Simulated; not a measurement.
# Bands of 1T-SnS₂ 3 layers along high-symmetry lines in an electric field

1T-SnS₂ 3 layers, with a = 3.668 Å in the plane. Computed with PBE (a plane-wave cutoff of 420 eV and 18 × 18 × 1 k-points). The field stands at right angles to the layer. Each panel has its zero at its own valence-band top.

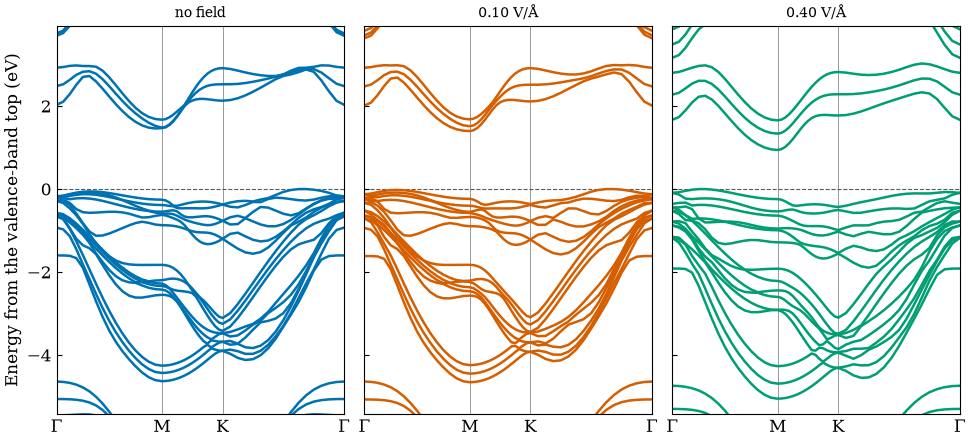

| field | gap on the path (eV) | smallest vertical gap (eV) | valence top | conduction bottom |
| --- | --- | --- | --- | --- |
| no field | 1.46 | 1.71 | between Γ and K (about 31 % of the way from Γ) | between M and Γ (about 6 % of the way from M) |
| 0.10 V/Å | 1.40 | 1.63 | between Γ and K (about 31 % of the way from Γ) | M |
| 0.40 V/Å | 0.94 | 1.18 | between Γ and M (about 31 % of the way from Γ) | M |

The gap on this path is largest with no field, 1.46 eV, and smallest with 0.40 V/Å, 0.94 eV. PBE as a rule gives too small a gap, so the measured one is probably larger. Spin–orbit coupling is left out.

Run times and hardware (PBE-D3(BJ), SnS2, 9 atoms, k-mesh 18×18×1, cutoff 420 eV), all on 4 threads of Intel Xeon at 2.50GHz (Skylake/Cascade Lake), shared host:

| run | runs | wall time |
| --- | --- | --- |
| SCF, bands and DOS | 1 | 66 s |
| SCF and bands | 2 | 70 to 73 s each |
